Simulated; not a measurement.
# Run report: GaAs, geometry relaxation (part 1 of 3)

The run: geometry relaxation of GaAs (slab, 6 atoms in the cell). Method and program: DFT, revPBE, plane waves, PAW, no spin polarisation.

Figures and captions count atoms from 1; the log counts them from 0 in places.

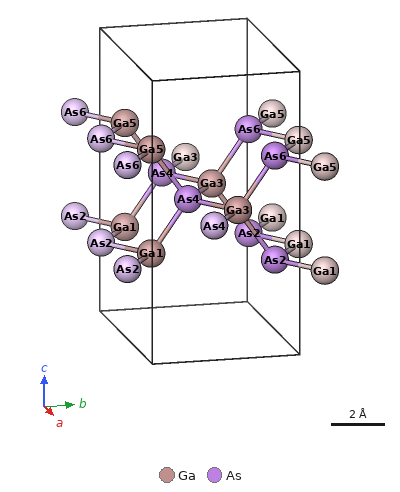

*The input geometry (ball-and-stick view of the 2 × 1 repeat of the cell, with the vacuum cut short, seen slightly off an axis; neighbours outside the cell are drawn fainter; atoms are numbered from 1 in the order of the input).*

Near neighbours in the crystal (not all of them lie inside the picture): Ga has 3 As at 2.49 Å; As has 3 Ga at 2.49 Å; Ga has 4 As at 2.49 Å; As has 4 Ga at 2.49 Å.

Input file:
```yaml
crystal:
  lattice:
    - [4.062056102, 0.0, 0.0]
    - [0.0, 5.7446148306, 0.0]
    - [0.0, 0.0, 20.0621]
  atoms:
    - { symbol: Ga, position: [0.25, 0.125, 0.3987629385] }
    - { symbol: As, position: [0.75, 0.875, 0.3987629385] }
    - { symbol: Ga, position: [0.75, 0.625, 0.5] }
    - { symbol: As, position: [0.25, 0.375, 0.5] }
    - { symbol: Ga, position: [0.25, 0.125, 0.6012370615] }
    - { symbol: As, position: [0.75, 0.875, 0.6012370615] }
kpoints:
  mp_grid: { grid: [8, 5, 1] }
scf:
  occupations: { method: fermi_dirac, width: 0.02 }
  mixing: { preconditioner: local_kerker }
hamiltonian:
  xc: revpbe
  pseudopotentials: { kind: paw }
output:
  forces: true
  stress: true
  eigenvalues: true
  write_density: true
  write_potential: true
  elf: true
  volumetric_format: npy
relax:
  f_tol: 0.01
  max_steps: 40
efield:
  axis: 3
  amplitude: 0
  dipole_correction: true
```

Hardware: 2 threads of Intel Xeon @ 2.50GHz (Skylake/Cascade Lake), 32 GiB of memory available, shared host.

Launched with:
```bash
dft run input.yaml --threads 2 --pin off --max-ram 4096MiB --backend cpu --events-out ev --progress --plain --runs-dir out
```

Output:
```
Warning: output.stress: scf.convergence.dr2_threshold = 1e-7 eV (the SCF's general default) is looser than the 6e-10 eV advised for a printed stress (1e-10 eV for each atom of the cell: 6). What an SCF threshold leaves in a stress goes as its square root, and in the free energy as the threshold itself, and one threshold admits the most on a small cell: of the crystals measured, under no hybrid functional and no lock of the moments, on runs that ended without the residual-converged pass, on stresses that held no estimate of that error, the worst erred by over 100 MPa in a component at 1e-7 eV an atom and by under 5 at 1e-10. Every solve of this run answers to scf.convergence.dr2_threshold, and the tensor of one is reported: a single SCF on the reported geometry and on this run's grids (its basis.xc_grid and basis.ecutrho_ratio typed), with scf.convergence.dr2_threshold at 6e-10 eV or tighter, prints it and tightens no other solve. Else set scf.convergence.dr2_threshold to 6e-10 eV or tighter. The threshold is an SCF's pass mark: one that does not reach it within its budget of iterations ends unconverged, or closes short of it on a stop that the run arms, and scf.convergence.dr2_threshold's page says what that costs each kind of run
Engine: dft, x86_64-unknown-linux-gnu
Pseudopotentials: kind: paw
Pseudopotential: Ga, paw, valence charge 13, recommended cutoff 420 eV (normal), Ga.paw
Pseudopotential: As, paw, valence charge 15, recommended cutoff 420 eV (normal), As.paw
Functional definition: revPBE
  parameter kappa = 1.245
  parameter beta = 0.06672455060314922
  exchange = pbe_x(kappa = kappa, mu = beta*pi^2/3)
  correlation = pbe_c(beta = beta)
Crystal: 6 atoms, lattice volume = 468.148 Å³
Basis set: ecut = 420 eV, 9181 PW (Γ), exchange–correlation on 60×80×270 points (8 copies of the dense FFT grid, shifted against one another)
Bands: 51, of which v1, the nominal top of the filled ones, is band 42 counted from 1 (41 counted from 0)
Symmetry: 2 space group operations
k-points: 15 of 40 (time reversal used)
Non-local potential: Ga, projectors of the file, l = 0: 2, l = 1: 2, l = 2: 3, l = 3: 1
Non-local potential: As, projectors of the file, l = 0: 2, l = 1: 2, l = 2: 3, l = 3: 1
PAW form: soft (Blöchl's): semilocal exchange-correlation on the pseudo side does not see the compensation charge
PAW frozen core: Ga, regenerated for the run's functional, and the local potential with it (the file was generated under x = pbe(κ = 0.804, μ = 0.2195149727645171), c = pbe(β = 0.06672455060314922))
PAW frozen core: As, regenerated for the run's functional, and the local potential with it (the file was generated under x = pbe(κ = 0.804, μ = 0.2195149727645171), c = pbe(β = 0.06672455060314922))
PAW one-centre angular grid: Ga, 590 points (default); XC on 64 Gauss nodes
PAW one-centre angular grid: As, 590 points (default); XC on 64 Gauss nodes
Initial density: superposition of atomic densities (neutral atoms: chi_scale 0, normalization atom), corrected by the library's trained network
Initial wavefunctions: pseudopotential atomic-orbital guess
Functional: x = revpbe(κ = 1.245, μ = 0.2195149727645171), c = pbe(β = 0.06672455060314922)
SCF iter   1: F=—  HF=-25941.355561 eV  |F-HF|=—  |Δ(HF+E_count)|=         —  Δρ=2.80e-3  dr2=9.81e-2  ethr=1.77e-3  p=0.000 e·Å  D=1.19e-13 V/Å  ΔV_dip=-0.00 eV  dr2_dipole=1.46e-9  V_vac-E_F(+/−)=4.64/4.63 eV  ⟨swp⟩=7.3  Hψ=2971  notcnv=0  defer=1
efield: sawtooth ramp at fractional position 0.9500 (placed from the atoms, in the widest stretch of the axis that holds none; the zero of the levels goes with the place), width 0.1000; the density the first Hamiltonian is built on has a dipole p = 0.000 e·Å; the dipole correction subtracts the counter field D = 1.19e-13 V/Å, which shifts the + side's vacuum level by -0.00 eV against the − side's; the planar-averaged density in the ramp window peaks in size at 1.2e-5 e/Å³
SCF iter   2: F=—  HF=-25941.336637 eV  |F-HF|=—  |Δ(HF+E_count)|=   1.89e-2  Δρ=1.10e-3  dr2=1.42e-2  ethr=1.17e-4  p=-0.000 e·Å  D=-1.68e-5 V/Å  ΔV_dip=0.00 eV  dr2_dipole=4.34e-8  V_vac-E_F(+/−)=4.64/4.64 eV  ⟨swp⟩=3.1  Hψ=1134  notcnv=0  defer=51  κ⁻¹=1.0e0(r=1)
SCF iter   3: F=—  HF=-25941.335895 eV  |F-HF|=—  |Δ(HF+E_count)|=   7.43e-4  Δρ=5.33e-4  dr2=1.71e-3  ethr=1.69e-5  p=0.000 e·Å  D=1.18e-4 V/Å  ΔV_dip=-0.00 eV  dr2_dipole=3.03e-6  V_vac-E_F(+/−)=4.65/4.65 eV  ⟨swp⟩=3.1  Hψ=1089  notcnv=0  defer=51  κ⁻¹=3.8e-2(r=2)
SCF iter   4: F=—  HF=-25941.335951 eV  |F-HF|=—  |Δ(HF+E_count)|=   5.58e-5  Δρ=2.93e-4  dr2=9.44e-4  ethr=2.04e-6  p=-0.002 e·Å  D=-6.98e-4 V/Å  ΔV_dip=0.01 eV  dr2_dipole=9.91e-5  V_vac-E_F(+/−)=4.65/4.64 eV  ⟨swp⟩=2.0  Hψ=1033  notcnv=0  defer=51  κ⁻¹=1.7e-2(r=3)
SCF iter   5: F=—  HF=-25941.336312 eV  |F-HF|=—  |Δ(HF+E_count)|=   3.61e-4  Δρ=2.65e-4  dr2=4.28e-3  ethr=1.12e-6  p=0.008 e·Å  D=2.96e-3 V/Å  ΔV_dip=-0.06 eV  dr2_dipole=1.80e-3  V_vac-E_F(+/−)=4.61/4.67 eV  ⟨swp⟩=2.0  Hψ=843  notcnv=0  defer=51  κ⁻¹=1.2e-2(r=4)
SCF iter   6: F=—  HF=-25941.336067 eV  |F-HF|=—  |Δ(HF+E_count)|=   2.45e-4  Δρ=7.46e-5  dr2=4.89e-5  ethr=1.12e-6  p=-0.000 e·Å  D=-4.97e-5 V/Å  ΔV_dip=0.00 eV  dr2_dipole=5.02e-7  V_vac-E_F(+/−)=4.64/4.64 eV  ⟨swp⟩=2.0  Hψ=839  notcnv=0  defer=51  κ⁻¹=1.5e-4(r=5)
SCF iter   7: F=—  HF=-25941.336100 eV  |F-HF|=—  |Δ(HF+E_count)|=   3.26e-5  Δρ=2.33e-5  dr2=7.98e-6  ethr=5.82e-8  p=-0.000 e·Å  D=-1.37e-6 V/Å  ΔV_dip=0.00 eV  dr2_dipole=8.84e-10  V_vac-E_F(+/−)=4.64/4.64 eV  ⟨swp⟩=2.0  Hψ=958  notcnv=0  defer=51  κ⁻¹=6.2e-5(r=6)
iter 8 did not close the SCF: its close was put off until two iterations running show no level that it waits for move by more than its bar (scf_convergence_deferred on its scf_iter line)
SCF iter   8: F=-25941.336126 eV  HF=-25941.336111 eV  |F-HF|=1.54e-5  |Δ(HF+E_count)|=   1.12e-5  Δρ=1.13e-5  dr2=2.30e-6  ethr=2.98e-9  p=0.000 e·Å  D=2.20e-6 V/Å  ΔV_dip=-0.00 eV  dr2_dipole=3.57e-10  V_vac-E_F(+/−)=4.63/4.63 eV  ⟨swp⟩=19.4  Hψ=7309  notcnv=0  κ⁻¹=1.4e-5(r=7)
iter 9 did not close the SCF: its close was put off until two iterations running show no level that it waits for move by more than its bar (scf_convergence_deferred on its scf_iter line)
SCF iter   9: F=-25941.336127 eV  HF=-25941.336121 eV  |F-HF|=5.81e-6  |Δ(HF+E_count)|=   1.01e-5  Δρ=6.05e-6  dr2=6.64e-7  ethr=2.74e-9  p=-0.000 e·Å  D=-2.86e-9 V/Å  ΔV_dip=0.00 eV  dr2_dipole=5.75e-11  V_vac-E_F(+/−)=4.63/4.63 eV  ⟨swp⟩=13.1  Hψ=5565  notcnv=0  κ⁻¹=7.7e-6(r=8)
iter 10 did not close the SCF: its close was put off until two iterations running show no level that it waits for move by more than its bar (scf_convergence_deferred on its scf_iter line)
SCF iter  10: F=-25941.336127 eV  HF=-25941.336127 eV  |F-HF|=3.45e-7  |Δ(HF+E_count)|=   5.79e-6  Δρ=2.54e-6  dr2=3.63e-8  ethr=7.90e-10  p=-0.000 e·Å  D=-2.74e-7 V/Å  ΔV_dip=0.00 eV  dr2_dipole=7.34e-11  V_vac-E_F(+/−)=4.63/4.63 eV  ⟨swp⟩=12.9  Hψ=5424  notcnv=0  κ⁻¹=4.4e-7(r=8)
iter 11 did not close the SCF: its close was put off until two iterations running show no level that it waits for move by more than its bar (scf_convergence_deferred on its scf_iter line)
SCF iter  11: F=-25941.336127 eV  HF=-25941.336127 eV  |F-HF|=1.67e-9  |Δ(HF+E_count)|=   3.57e-7  Δρ=5.99e-7  dr2=4.01e-9  ethr=4.32e-11  p=0.000 e·Å  D=2.75e-7 V/Å  ΔV_dip=-0.00 eV  dr2_dipole=3.56e-13  V_vac-E_F(+/−)=4.63/4.63 eV  ⟨swp⟩=11.4  Hψ=4899  notcnv=0  κ⁻¹=3.9e-7(r=8)
iter 12 did not close the SCF: its close was put off until two iterations running show no level that it waits for move by more than its bar (scf_convergence_deferred on its scf_iter line)
SCF iter  12: F=-25941.336127 eV  HF=-25941.336127 eV  |F-HF|=5.82e-11  |Δ(HF+E_count)|=  3.71e-10  Δρ=2.94e-7  dr2=6.08e-10  ethr=4.78e-12  p=0.000 e·Å  D=1.60e-7 V/Å  ΔV_dip=-0.00 eV  dr2_dipole=1.11e-13  V_vac-E_F(+/−)=4.63/4.63 eV  ⟨swp⟩=8.0  Hψ=4226  notcnv=0  κ⁻¹=2.8e-8(r=8)
SCF iter  13: F=-25941.336127 eV  HF=-25941.336127 eV  |F-HF|=9.46e-11  |Δ(HF+E_count)|=  1.78e-10  Δρ=9.86e-8  dr2=8.13e-11  ethr=1.00e-12  p=0.000 e·Å  D=7.06e-8 V/Å  ΔV_dip=-0.00 eV  dr2_dipole=1.60e-13  V_vac-E_F(+/−)=4.63/4.63 eV  ⟨swp⟩=5.5  Hψ=3990  notcnv=0
SCF 1 converged in 13 iterations: F = -25941.336127 eV  dr2 = 8.13e-11
  greatest PAW one-centre occupation: 0.999 electrons in one spin orbital (limit 2), on the As atom at site 5 (counted from 0), in its partial waves of l = 2
relax step   1: F+E_penalty+E_count = -25941.33612696 eV  Δ(F+E_penalty+E_count) = +0.000e0 eV  max|allowed force component| = 1.369e0 eV/Å  Δτ_max = 0.0000 Å  (13 SCF iters, dr2 threshold 2.50e-6 eV, accepted)
Initial density: handed on by an earlier stage of this run
Initial wavefunctions: those handed on with the density
iter 1 solved again at ethr=1.37e-4 eV; its pass at ethr=3.10e-3 eV (dr2=1.15e-1 eV) is discarded
SCF iter   1: F=—  HF=-25942.318578 eV  |F-HF|=—  |Δ(HF+E_count)|=         —  Δρ=6.88e-3  dr2=1.14e-1  ethr=1.37e-4  p=0.000 e·Å  D=7.06e-8 V/Å  ΔV_dip=-0.00 eV  dr2_dipole=5.47e-13  V_vac-E_F(+/−)=4.70/4.70 eV  ⟨swp⟩=1.6  Hψ=2820  notcnv=0  defer=49
efield: sawtooth ramp at fractional position 0.9500 (handed on by an earlier solve), width 0.1000; the density the first Hamiltonian is built on has a dipole p = 0.000 e·Å; the dipole correction subtracts the counter field D = 7.06e-8 V/Å, which shifts the + side's vacuum level by -0.00 eV against the − side's; the planar-averaged density in the ramp window peaks in size at 2.1e-6 e/Å³
SCF iter   2: F=—  HF=-25942.304295 eV  |F-HF|=—  |Δ(HF+E_count)|=   1.43e-2  Δρ=3.55e-3  dr2=3.33e-2  ethr=1.36e-4  p=-0.000 e·Å  D=-2.55e-7 V/Å  ΔV_dip=0.00 eV  dr2_dipole=6.42e-13  V_vac-E_F(+/−)=4.76/4.76 eV  ⟨swp⟩=2.3  Hψ=818  notcnv=0  defer=49  κ⁻¹=1.0e0(r=1)
SCF iter   3: F=—  HF=-25942.301329 eV  |F-HF|=—  |Δ(HF+E_count)|=   2.97e-3  Δρ=4.97e-4  dr2=1.70e-3  ethr=3.97e-5  p=0.000 e·Å  D=4.58e-7 V/Å  ΔV_dip=-0.00 eV  dr2_dipole=2.26e-12  V_vac-E_F(+/−)=4.81/4.81 eV  ⟨swp⟩=3.0  Hψ=1017  notcnv=0  defer=50  κ⁻¹=1.3e-2(r=2)
SCF iter   4: F=—  HF=-25942.301433 eV  |F-HF|=—  |Δ(HF+E_count)|=   1.04e-4  Δρ=1.88e-4  dr2=1.77e-4  ethr=2.03e-6  p=-0.000 e·Å  D=-7.58e-7 V/Å  ΔV_dip=0.00 eV  dr2_dipole=3.24e-11  V_vac-E_F(+/−)=4.79/4.79 eV  ⟨swp⟩=2.0  Hψ=1055  notcnv=0  defer=53  κ⁻¹=3.7e-3(r=3)
SCF iter   5: F=-25942.301532 eV  HF=-25942.301432 eV  |F-HF|=9.99e-5  |Δ(HF+E_count)|=   1.80e-6  Δρ=8.42e-5  dr2=6.27e-5  ethr=1.19e-7  p=0.000 e·Å  D=1.58e-6 V/Å  ΔV_dip=-0.00 eV  dr2_dipole=1.49e-10  V_vac-E_F(+/−)=4.77/4.77 eV  ⟨swp⟩=17.1  Hψ=7095  notcnv=0
SCF 2 converged in 5 iterations: F = -25942.301532 eV  dr2 = 6.27e-5
  greatest PAW one-centre occupation: 0.999 electrons in one spin orbital (limit 2), on the As atom at site 1 (counted from 0), in its partial waves of l = 2
relax step   2: F+E_penalty+E_count = -25942.30153152 eV  Δ(F+E_penalty+E_count) = -9.654e-1 eV  max|allowed force component| = 7.899e-1 eV/Å  Δτ_max = 0.1974 Å  (5 SCF iters, dr2 threshold 1.00e-4 eV, accepted)
```

Run time: the run behind this (6 atoms in its input) took 2.3 min of wall time on 2 threads of Intel Xeon Platinum 8259CL (Skylake/Cascade Lake). The machine was shared, and the program was a development build.
